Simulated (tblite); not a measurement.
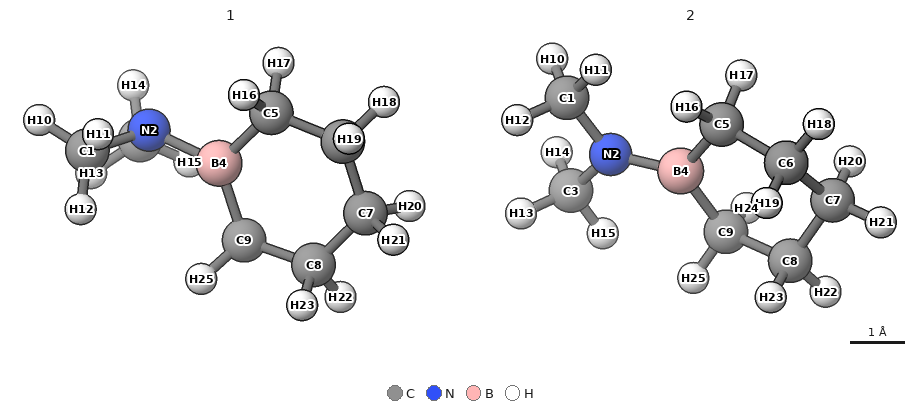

Two geometries of C7H16BN, drawn at one scale. One is the start of a relaxation, the other its converged end. A ball-and-stick model, seen at a tilt.

Computed with GFN2-xTB geometry optimisation, gas phase in tblite. 

Which geometry has the lower energy?

Answer. Structure 2 is the relaxed one. H12 moves most after the best rigid fit: 1.73 Å. Largest moves by element: H 1.73 Å, C 1.14 Å, N 0.45 Å, B 0.19 Å. Near-neighbour distances that change, for instance: N2–B4 1.532 → 1.390 Å, C7–C8 1.456 → 1.524 Å, C5–C6 1.470 → 1.532 Å, C6–C7 1.466 → 1.524 Å. Bond angles that change, for instance: C1–N2–B4 112.3° → 125.1°, C3–N2–B4 112.7° → 125.1°, C6–C7–C8 121.1° → 110.1°. Among other motions, torsion angles change about C6–C7 by about 50°, C7–C8 by about 45°, C5–C6 by about 45°. The energy falls by 52.7 kcal/mol in 136 geometry steps.

Cost: the GFN2-xTB geometry optimisation behind this (25 atoms in its input) needed 1.2 s (wall time) on one thread of Arm Neoverse V1, with a peak memory of 0.18 GiB. The host was shared with other jobs.
